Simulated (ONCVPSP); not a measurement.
**An ONCV potential for Mg, from input to tests**

Aim: build the potential from the settings below, then test how well it stands in for the atom: other configurations, scattering, ghost states and the plane-wave cutoff that it needs.

Method: ONCVPSP 4.0.1, LDA (Perdew-Wang 92), scalar-relativistic.

### 1 Settings

Typed settings, in words:

```json
{
 "element": "magnesium (Mg, Z = 12)",
 "type": "optimised norm-conserving Vanderbilt (ONCV)",
 "frozen core": "[He]",
 "valence charge": "10",
 "reference configuration": "2s2 2p6 3s2",
 "partial waves": "2s+3s: rc 1.10 bohr, ncon 4, nbas 9, qcut 8.3 1/bohr, 2 projectors; 2p: rc 1.25 bohr, ncon 5, nbas 9, qcut 13.5 1/bohr, 2 projectors, debl 3.1 Ha; d scattering state at 0.15 Ha: rc 1.15 bohr, ncon 4, nbas 7, qcut 9.8 1/bohr, 3 projectors, debl 2.7 Ha",
 "local potential": "polynomial inside 0.90 bohr (lpopt 5, dvloc0 -1 Ha)",
 "core correction": "polynomial model core, fcfact 0.45"
}
```

The nodes and maxima of the atom's own shells, from an earlier all-electron run, set the scale for the radii.

All-electron outer shells of the reference configuration (LDA (PZ), scalar-relativistic, ld1.x):

| shell | level (eV) | outermost node (bohr) | outermost maximum (bohr) |
| --- | --- | --- | --- |
| 1s | -1253.43 | – | 0.09 |
| 2s | -79.28 | 0.18 | 0.55 |
| 2p | -46.72 | – | 0.48 |
| 3s | -4.79 | 0.90 | 2.53 |
| 3p | -1.38 | 0.96 | 3.50 |

### 2 The generation run

Mg.dat reads:

```
# ATOM AND REFERENCE CONFIGURATION
# atsym  z   nc   nv     iexc    psfile
  Mg 12.00    1    3  -001012      upf
#
#   n    l    f
    1    0    2.00
    2    0    2.00
    2    1    6.00
    3    0    2.00
#
# PSEUDOPOTENTIAL AND OPTIMIZATION
# lmax
    2
#
#   l,   rc,      ep,       ncon, nbas, qcut
    0    1.10    0.00    4    9    8.30
    1    1.25    0.00    5    9   13.50
    2    1.15    0.15    4    7    9.80
#
# LOCAL POTENTIAL
# lloc, lpopt,  rc(5),   dvloc0
    4    5    0.90   -1.00
#
# VANDERBILT-KLEINMAN-BYLANDER PROJECTORs
# l, nproj, debl
    0    2    3.50
    1    2    3.10
    2    3    2.70
#
# MODEL CORE CHARGE
# icmod, fcfact, rcfact
    1    0.45    0.00
#
# LOG DERIVATIVE ANALYSIS
# epsh1, epsh2, depsh
   -4.00    5.00    0.02
#
# OUTPUT GRID
# rlmax, drl
    6.00    0.01
#
# TEST CONFIGURATIONS
# ncnf
    4
# nvcnf
#   n    l    f
    3
    2    0    2.00
    2    1    6.00
    3    0    1.00
#
    3
    2    0    2.00
    2    1    6.00
    3    0    0.00
#
    3
    2    0    2.00
    2    1    6.00
    3    0    1.50
#
    4
    2    0    2.00
    2    1    6.00
    3    0    1.00
    3    1    1.00
#
```

On the command line:

```bash
$ oncvpsp.x < Mg.dat > Mg.out
```

The output, Mg.out (without the consistency checks and plot data):

```text
ONCVPSP  (Optimized Norm-Conservinng Vanderbilt PSeudopotential)
scalar-relativistic version 4.0.1

#   n    l    f        energy (Ha)
    1    0    2.00    -4.6062488E+01
    2    0    2.00    -2.9141095E+00
    2    1    6.00    -1.7171481E+00
    3    0    2.00    -1.7573143E-01

Reference configufation results
  iterations    25
  all-electron total energy (Ha)   -1.99456229D+02

Begin loop to  construct optimized pseudo wave functions
and semi-local pseudopoentials for all angular momenta

Calculating optimized projector #   1

 for l=   0

    Fraction of norm inside rc  0.893740
    Optimizing pswf for qcut=   8.30 a_B^-1,  ecut=  34.43 Ha
    Residual kinetic energy error=  8.59D-06 Ha

    Energy error per electron        Cutoff
         Ha          eV             Ha
         0.01000     0.27211       15.67
         0.00100     0.02721       20.62
         0.00010     0.00272       24.92
         0.00001     0.00027       31.11

Calculating optimized projector #   2

 for l=   0

    Fraction of norm inside rc  0.025291
    Optimizing pswf for qcut=   8.30 a_B^-1,  ecut=  34.43 Ha
    Residual kinetic energy error=  8.20D-06 Ha

    Energy error per electron        Cutoff
         Ha          eV             Ha
         0.01000     0.27211        9.46
         0.00100     0.02721       14.76
         0.00010     0.00272       19.24
         0.00001     0.00027       32.44

   Wellstate for l =  1  n =  4
     eigenvalue =   1.3829
     asymptotic potential =   1.8829
     half-point radius =  3.4850

Calculating optimized projector #   1

 for l=   1

    Fraction of norm inside rc  0.920748
    Optimizing pswf for qcut=  13.52 a_B^-1,  ecut=  91.34 Ha
    Residual kinetic energy error=  1.90D-07 Ha

    Energy error per electron        Cutoff
         Ha          eV             Ha
         0.01000     0.27211       51.99
         0.00100     0.02721       63.65
         0.00010     0.00272       73.17
         0.00001     0.00027       80.58

Calculating optimized projector #   2

 for l=   1

    Fraction of norm inside rc  0.069207
    Optimizing pswf for qcut=  13.52 a_B^-1,  ecut=  91.34 Ha
    Residual kinetic energy error=  5.32D-07 Ha

    Energy error per electron        Cutoff
         Ha          eV             Ha
         0.01000     0.27211       44.92
         0.00100     0.02721       59.89
         0.00010     0.00272       71.87
         0.00001     0.00027       81.03

   Wellstate for l =  2  n =  3
     eigenvalue =   0.1500
     asymptotic potential =   0.6500
     half-point radius =  9.3096

   Wellstate for l =  2  n =  4
     eigenvalue =   2.8500
     asymptotic potential =   3.3500
     half-point radius =  2.5263

   Wellstate for l =  2  n =  5
     eigenvalue =   5.5500
     asymptotic potential =   6.0500
     half-point radius =  2.5044

Calculating optimized projector #   1

 for l=   2

    Fraction of norm inside rc  0.002503
    Optimizing pswf for qcut=   9.80 a_B^-1,  ecut=  48.00 Ha
    Residual kinetic energy error=  2.15D-07 Ha

    Energy error per electron        Cutoff
         Ha          eV             Ha
         0.01000     0.27211        1.61
         0.00100     0.02721        6.86
         0.00010     0.00272       18.41
         0.00001     0.00027       31.19

Calculating optimized projector #   2

 for l=   2

    Fraction of norm inside rc  0.152479
    Optimizing pswf for qcut=   9.80 a_B^-1,  ecut=  48.00 Ha
    Residual kinetic energy error=  8.49D-05 Ha

    Energy error per electron        Cutoff
         Ha          eV             Ha
         0.01000     0.27211       23.74
         0.00100     0.02721       36.73
         0.00010     0.00272       47.34
         0.00001     0.00027       79.31

Calculating optimized projector #   3

 for l=   2

    Fraction of norm inside rc  0.118263
    Optimizing pswf for qcut=   9.80 a_B^-1,  ecut=  48.00 Ha
    Residual kinetic energy error=  4.02D-04 Ha

    Energy error per electron        Cutoff
         Ha          eV             Ha
         0.01000     0.27211       30.84
         0.00100     0.02721       43.59
         0.00010     0.00272       54.21
         0.00001     0.00027       90.61

Construct Vanderbilt / Kleinmman-Bylander projectors

B matrix Hermiticity error, ll=   0
   1   2    1.5682E-04

  Orthonormal projector coefficients  5.3389E+00  9.7443E-01

B matrix Hermiticity error, ll=   1
   1   2   -2.0938E-04

  Orthonormal projector coefficients -9.5664E+00 -2.4536E+00

B matrix Hermiticity error, ll=   2
   1   2    1.0169E-05
   1   3   -2.3358E-05
   2   3    1.2845E-04

  Orthonormal projector coefficients -1.1095E+02 -3.0244E+00 -6.9040E-01

Model core correction analysis
  based on d2Exc/dn_idn_j

d2excae - all-electron derivatives

   -6.603802D-02   -6.041817D-02   -2.136682D-03
   -6.041884D-02   -6.288346D-02   -2.081713D-03
   -2.136822D-03   -2.081838D-03   -1.058523D-04

d2excps - pseudofunction derivatives with no core correction

   -6.895426D-02   -6.467938D-02   -2.424426D-03
   -6.467980D-02   -6.462444D-02   -2.199704D-03
   -2.424672D-03   -2.199842D-03   -1.244993D-04

rms 2nd derivative error    2.310434E-03

Polynomial model core charge

d2excps - pseudofunction derivatives with core correction

   -6.259383D-02   -6.183350D-02   -2.081767D-03
   -6.183333D-02   -6.291998D-02   -2.049983D-03
   -2.081877D-03   -2.050105D-03   -1.059941D-04

rms 2nd derivative error    1.328145E-03

Pseudoatom total energy  -62.246672

Diagnostic tests using Vanderbilt-Kleinman-Bylander pseudopotentials
  1 or more projectors used as specified by nproj input data

   l    rcore       rmatch      e in        delta e   norm test  slope test

   0   1.1004035   1.1338141  -2.9141095   0.0000009   1.0001198   1.0001196
   0   1.1004035   1.1338141  -0.1757314   0.0000038   1.0000469   1.0000396

   1   1.2551844   1.2932945  -1.7171481  -0.0000038   1.0001049   1.0001126
   1   1.2551844   1.2932945   1.3828519   0.0000342   1.0001371   1.0001371

   2   1.1543454   1.1893939   0.1500000   0.0004657   1.0000591   1.0000591
   2   1.1543454   1.1893939   2.8500000   0.0006369   1.0000968   1.0000968
   2   1.1543454   1.1893939   5.5500000   0.0006416   1.0003180   1.0003180

 Testing for bound ghosts
   n   l    E NL Schr. Eq   E Basis Diag.   E Cutoff

   1   0       -2.914109       -2.914039    288.55
   2   0       -0.175728        0.181705    288.55

   2   1       -1.717152       -1.717061    251.29

       2                      -12.873166    255.91  WARNING - GHOST(-)

 Testing for highly-localized positive-energy ghosts
       l    <radius>/rc     E Basis Diag.   E Cutoff

       2        0.998591      124.373305    255.91  WARNING - GHOST(+)

Test configuration 0

   n   l     f        eae           eps        diff
   1   0  2.0000  -46.06248790
   2   0  2.0000   -2.91410945   -2.91410854    9.17D-07
   2   1  6.0000   -1.71714805   -1.71715181   -3.76D-06
   3   0  2.0000   -0.17573143   -0.17572765    3.78D-06

    Total energies and differences
      AE_ref= -1.99456229D+02  AE_tst= -1.99456229D+02  dif=  0.00D+00
      PS_ref= -6.22466721D+01  PS_tst= -6.22466721D+01  dif=  1.07D-13
      PSP excitation error= -1.07D-13

Test configuration 1

   n   l     f        eae           eps        diff
   1   0  2.0000  -46.40244118
   2   0  2.0000   -3.24899108   -3.24947029   -4.79D-04
   2   1  6.0000   -2.05151212   -2.05171444   -2.02D-04
   3   0  1.0000   -0.42340313   -0.42341578   -1.26D-05

    Total energies and differences
      AE_ref= -1.99456229D+02  AE_tst= -1.99159742D+02  dif=  2.96D-01
      PS_ref= -6.22466721D+01  PS_tst= -6.19501769D+01  dif=  2.96D-01
      PSP excitation error= -8.19D-06

Test configuration 2

   n   l     f        eae           eps        diff
   1   0  2.0000  -46.81771190
   2   0  2.0000   -3.65502956   -3.65648428   -1.45D-03
   2   1  6.0000   -2.45626538   -2.45698577   -7.20D-04

    Total energies and differences
      AE_ref= -1.99456229D+02  AE_tst= -1.98606909D+02  dif=  8.49D-01
      PS_ref= -6.22466721D+01  PS_tst= -6.13972942D+01  dif=  8.49D-01
      PSP excitation error= -5.78D-05

Test configuration 3

   n   l     f        eae           eps        diff
   1   0  2.0000  -46.22178126
   2   0  2.0000   -3.07142590   -3.07160956   -1.84D-04
   2   1  6.0000   -1.87426267   -1.87434027   -7.76D-05
   3   0  1.5000   -0.29494756   -0.29494765   -8.93D-08

    Total energies and differences
      AE_ref= -1.99456229D+02  AE_tst= -1.99339028D+02  dif=  1.17D-01
      PS_ref= -6.22466721D+01  PS_tst= -6.21294698D+01  dif=  1.17D-01
      PSP excitation error= -1.38D-06

Test configuration 4

   n   l     f        eae           eps        diff
   1   0  2.0000  -46.13954840
   2   0  2.0000   -2.98998691   -2.99047457   -4.88D-04
   2   1  6.0000   -1.79242991   -1.79295664   -5.27D-04
   3   0  1.0000   -0.21186727   -0.21186966   -2.40D-06
   3   1  1.0000   -0.07813397   -0.07813485   -8.77D-07

    Total energies and differences
      AE_ref= -1.99456229D+02  AE_tst= -1.99326824D+02  dif=  1.29D-01
      PS_ref= -6.22466721D+01  PS_tst= -6.21172645D+01  dif=  1.29D-01
      PSP excitation error= -2.65D-06
```

Run time: 3.4 s. Hardware: 1 thread, shared host.

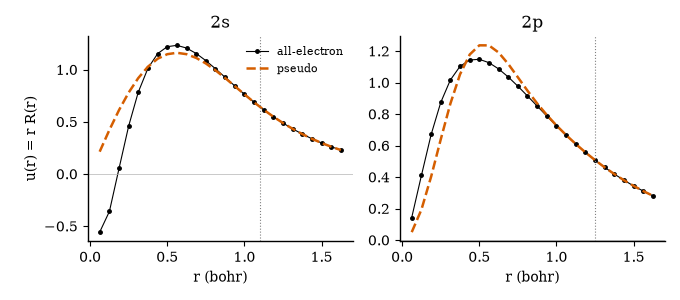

Bound waves of the atom and their pseudo partners (2s, 2p), with the matching radii dotted. The curves join 26 sampled radii.

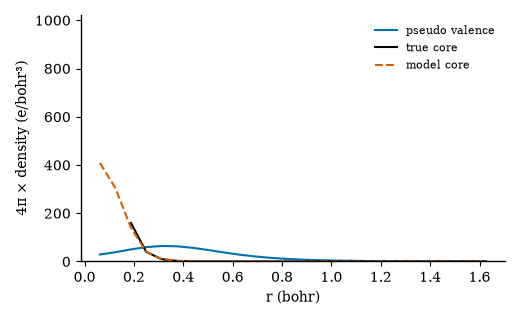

Valence density, true core and model core. The true core is left out near the nucleus, where the program caps it.

### 3 Transferability, from the output's test configurations

Energies count from the reference configuration 2s2 2p6 3s2; the error is all-electron less pseudo.

```csv
valence configuration,charge,ΔE all-electron (eV),error AE − PS (meV)
2s2 2p6 3s1,+1,8.068,-0.2
2s2 2p6 3s0,+2,23.111,-1.6
2s2 2p6 3s1.5,+0.5,3.189,0.0
2s2 2p6 3s1 3p1,0,3.521,-0.1
```

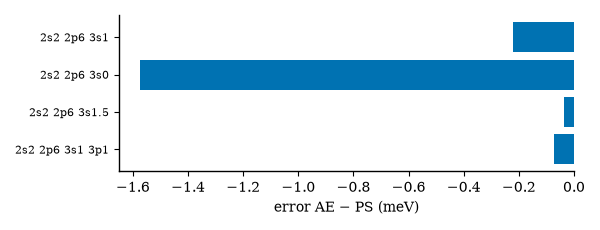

Error of the potential in each test configuration.

### 4 Logarithmic derivatives

Taken from the files of the generation run. The phase is arctan(r·R′/R) of the radial function R, unwrapped, with energies in Ha. A pole is an energy at which the radial function vanishes at the test radius. The pseudo phase is shifted by a multiple of π to meet the all-electron one at the reference energy. Levels narrower than the energy grid can be missing from the poles. The last column is the largest difference on the grid between −0.5 and +0.5 Ha.

| channel | radius (bohr) | reference (Ha) | poles AE | poles PS | window around the reference with phases within 0.05 rad (Ha) | largest difference near zero (rad) |
| --- | --- | --- | --- | --- | --- | --- |
| s | 1.11 | -0.18 | -1.87 | -1.87 | the whole range | 0.000 |
| p | 1.27 | -1.72 | -1.22 | -1.22 | the whole range | 0.000 |
| d | 1.17 | 0.15 | none | none | the whole range | 0.000 |

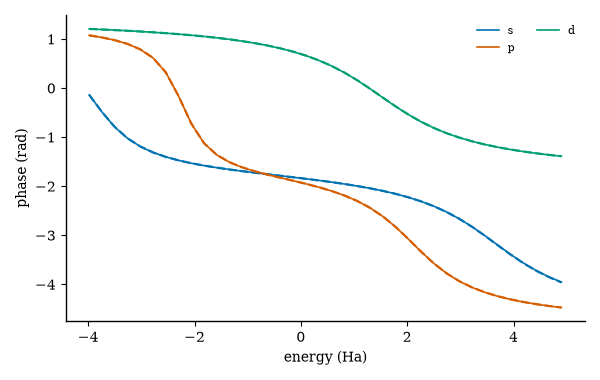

Phases by channel: all-electron solid, pseudo dashed.

### 5 Convergence and ghost test

Read off the output, the cutoffs (Ha) at which the residual kinetic energy of the hardest occupied pseudo-wave falls to 1 and 0.1 mHa per electron: 64 Ha and 73 Ha.

The program's own ghost test: GHOST(-) flagged for d at -350.3 eV; GHOST(+) flagged for d at 3384.4 eV.

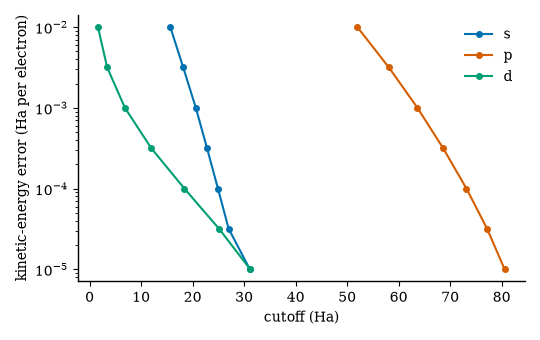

Convergence profile of the first projector's wave in each channel.

### 6 Outcome

```
                                                quantity                      value
  cutoffs for 1 and 0.1 mHa per electron, occupied waves            64 Ha and 73 Ha
                                            bound ghosts            d at -350.30 eV
                                          GHOST(+) flags               d at 3384 eV
                            largest test error (AE − PS)  -1.6 meV, for 2s2 2p6 3s0
largest phase difference near zero energy, channels read                  0.000 rad
 rms error of d²Exc/dn², without and with the model core          2.31 and 1.33 mHa
```

What this shows: It has a bound ghost (d), a state that the atom doesn't have, and that rules the file out. The worst unpolarised test, 2s2 2p6 3s0, is off by 1.6 meV on 23.1 eV; by total energies transferability rates as very good. Atomic tests can pass in spite of a ghost, since they solve only for the levels asked. The potential is hard: the looser tolerance needs 64 Ha. At the looser tolerance the 2p wave is the slowest; 2s needs 21 Ha. Near zero energy the phases of the channels with partial waves agree within 0.001 rad. The program also flags highly localised states, GHOST(+) (d). These are tests on the free atom; a crystal test is still owed.
